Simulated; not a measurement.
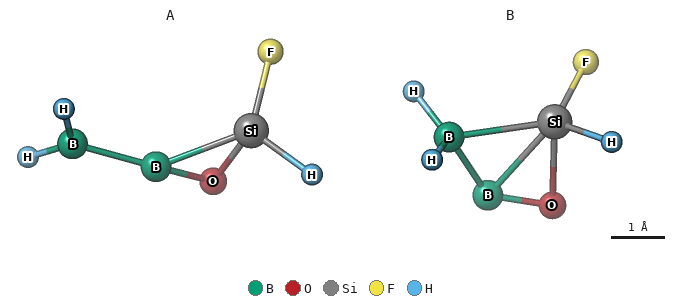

Two geometries of B$_{2}$SiH$_{3}$OF, drawn at one scale. One is the start of a relaxation, the other its converged end. The picture is a ball-and-stick view, seen at a tilt.

Level of theory: RKS PBE/def2-SVP. Set-up: no spin polarisation; force threshold 0.015 eV/Å; at most 40 steps.

Question: Which one is relaxed?

Answer: Structure B is the relaxed one. The run was meant to prepare an end point of a later path (torsion) calculation, from a guessed geometry; whether the relaxed structure still is that end point isn't judged here. The atom that moves furthest after the best rigid fit is an H atom (1.53 Å). Largest moves by element: H 1.53 Å, B 0.81 Å, Si 0.72 Å, F 0.62 Å, O 0.47 Å. Near-neighbour distances that change, for instance: B–Si 3.424 → 2.042 Å, O–Si 1.672 → 1.947 Å, B–O 1.493 → 1.286 Å, B–H 1.110 → 1.218 Å. Bond angles that change, for instance: B–B–Si 139.9° → 65.8°, B–B–O 151.8° → 132.4°, B–Si–O 47.9° → 37.3°. Over 19 accepted moves (21 points after the start) the energy falls by 2.366 eV. The largest force component goes from 3.7 to 0.0072 eV/Å. The line search rejected the trial steps at points 8, 17 of the run, counted from 0. The run took 56 s on 1 thread of Arm Neoverse V2, with other jobs on the host, peak memory 0.14 GiB.
